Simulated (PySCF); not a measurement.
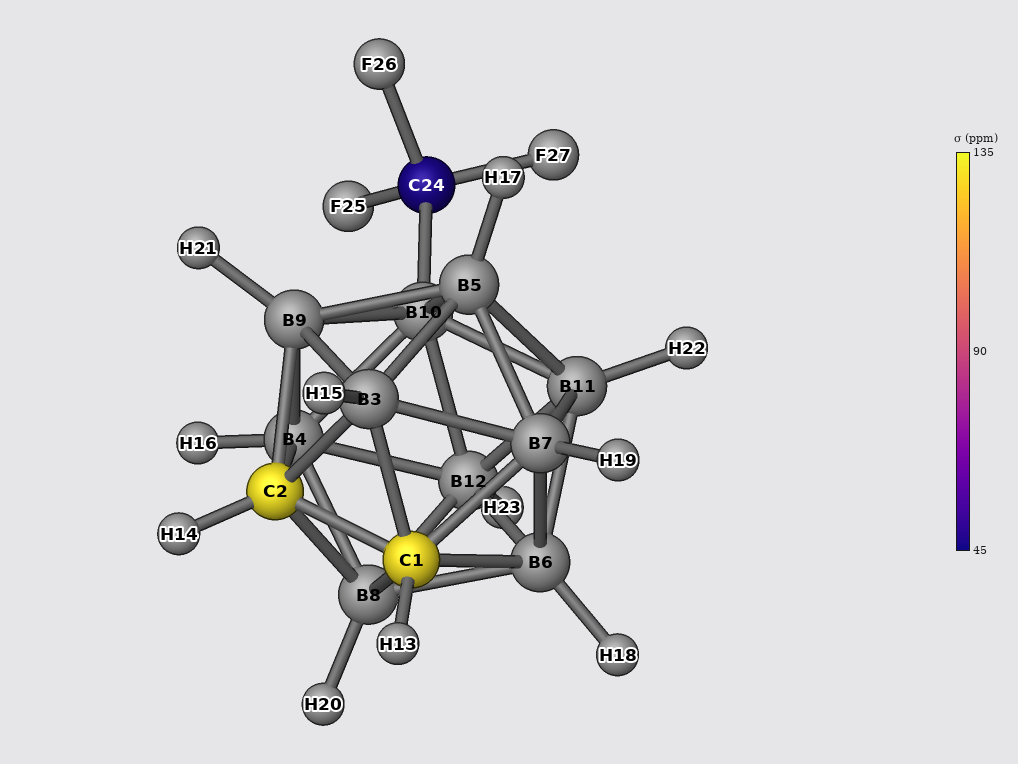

Atoms are coloured by their isotropic NMR shieldings (C only, the others grey). The computed structure is the end point of a GFN2-xTB optimisation. No frequency run is at hand to confirm it as a minimum. Method: GIAO PBE0/pcSseg-1 NMR shielding, non-relativistic, gas phase (PySCF 2.14.0).

List the isotropic NMR shieldings of the C atoms.

```json
{"atom": "C1", "σ (ppm)": "130.2"}
{"atom": "C2", "σ (ppm)": "130.9"}
{"atom": "C24", "σ (ppm)": "47.0"}
```

The geometry is semi-empirical. Around B such bond lengths and angles can be off by a tenth of an ångström or more and by several degrees, and values that hang on the shape move with them.

The PBE0/pcSseg-1 NMR shielding run behind this (27 atoms in its input) needed 84 s on one thread of Arm Neoverse N1, with a peak memory of 0.73 GiB. The host was shared with other jobs.
